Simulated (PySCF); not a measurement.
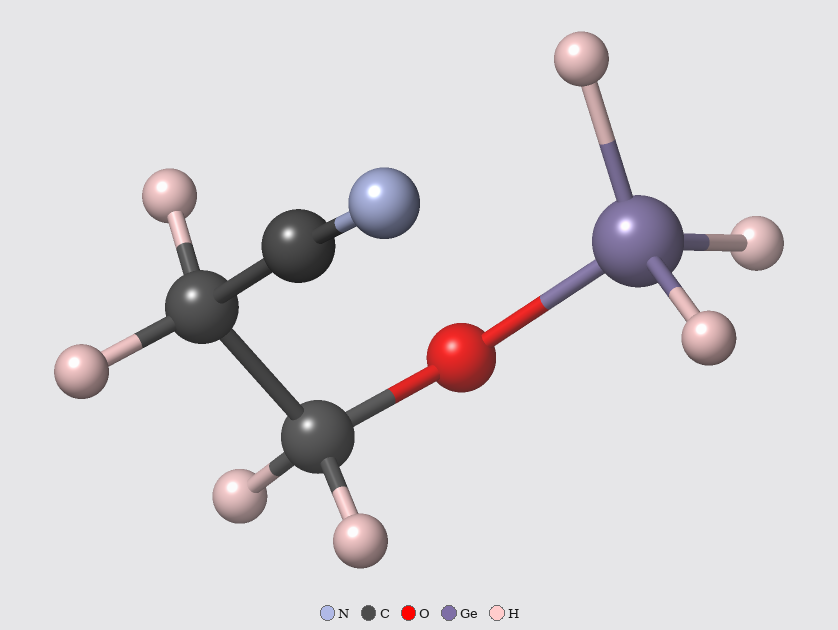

Computed geometry: GFN2-xTB optimisation. No frequency run is at hand to confirm it as a minimum. Method: CAM-B3LYP/def2-SVPD, gas phase (PySCF 2.14.0). Excitations: vertical, linear response.

Predict the main results.

The species is C3H7GeNO (`N#CCC[O][GeH3]`).
- dipole moment: 2.63 D
- HOMO energy (Kohn–Sham orbital): −9.49 eV
- LUMO energy (Kohn–Sham orbital): 0.81 eV
- HOMO–LUMO gap: 10.30 eV
- mean static polarisability: 70.1 bohr³
- lowest vertical singlet excitation: 6.91 eV
- its oscillator strength: 0.001
- brightest of the 8 lowest singlets: 8.19 eV
- its oscillator strength: 0.04

The geometry is semi-empirical. Around Ge such bond lengths and angles can be off by a tenth of an ångström or more and by several degrees, and values that hang on the shape move with them.

The TDDFT CAM-B3LYP/def2-SVPD run behind this (13 atoms in its input) needed 32 s (wall time) on one thread (processor not recorded).
